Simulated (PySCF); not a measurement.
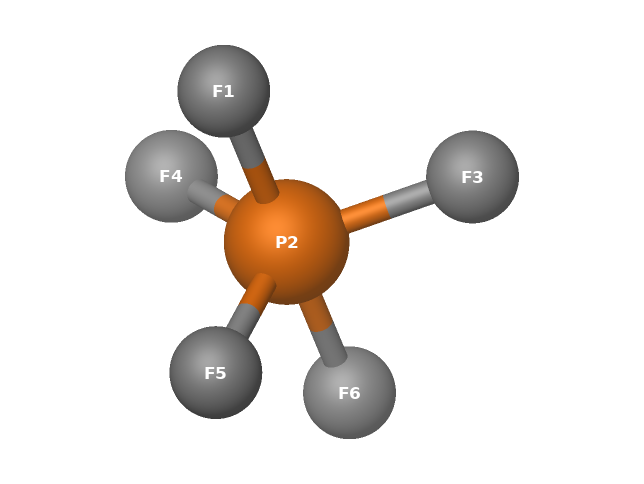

The geometry was computed by an optimisation with PBE0-D3(BJ)/def2-SVP. No frequency run is at hand to confirm it as a minimum. Properties computed with B3LYP/6-31G* indirect spin-spin coupling, non-relativistic, gas phase (PySCF 2.14.0). Isotopes: 19F, 31P.

Give the spin–spin coupling constants of these pairs, with the number of bonds between them: F1/P2, P2/F4, F1/F6, F3/F6, F4/F5, F4/F6, F5/F6.

```json
{"pair": "F1, P2", "bonds apart": "1", "J (Hz)": "−815.6"}
{"pair": "P2, F4", "bonds apart": "1", "J (Hz)": "−998.6"}
{"pair": "F1, F6", "bonds apart": "2", "J (Hz)": "−8.2"}
{"pair": "F3, F6", "bonds apart": "2", "J (Hz)": "−192.3"}
{"pair": "F4, F5", "bonds apart": "2", "J (Hz)": "−43.7"}
{"pair": "F4, F6", "bonds apart": "2", "J (Hz)": "−193.4"}
{"pair": "F5, F6", "bonds apart": "2", "J (Hz)": "−192.8"}
```

Density functionals are unreliable for couplings to fluorine, so those rows may be far off.

Time and hardware: the B3LYP/6-31G* indirect spin-spin coupling run behind this (6 atoms in its input) took 7.9 s (wall time) on one thread of Arm Neoverse V1, with a peak memory of 0.51 GiB. The host was shared with other jobs.
